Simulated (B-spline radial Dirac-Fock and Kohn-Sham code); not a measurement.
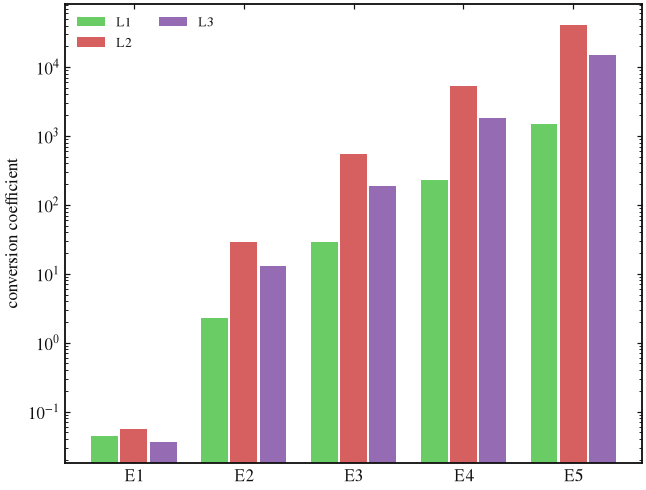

Internal conversion coefficients by shell for electric multipoles at a transition energy of 106 keV (K and L shells). Species: copernicium (Z = 112). Level of theory: a Dirac–Hartree–Slater potential of the neutral atom, no hole, surface-current nucleus; calculated with a B-spline radial code.

What are the L1 : L2 : L3 ratios for E2?

Answer. 0.176 : 2.24 : 1.
